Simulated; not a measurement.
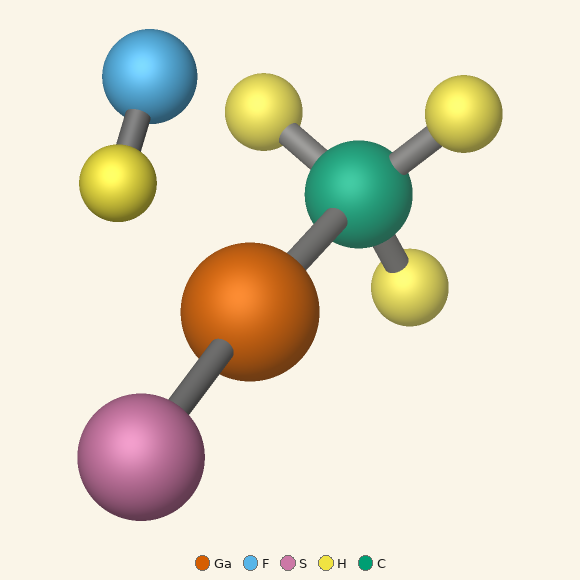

The geometry was computed by an optimisation with PBE0-D4/def2-TZVP. Method: RKS B3LYP-D4/def2-TZVPP.

Predict the main results.

The species is CH4FGaS.
- dispersion correction: −24.2 kJ/mol

Run time: the B3LYP-D4/def2-TZVPP run behind this (8 atoms in its input) took 2.2 s of wall time on 4 threads (processor not recorded). The program was a development build.
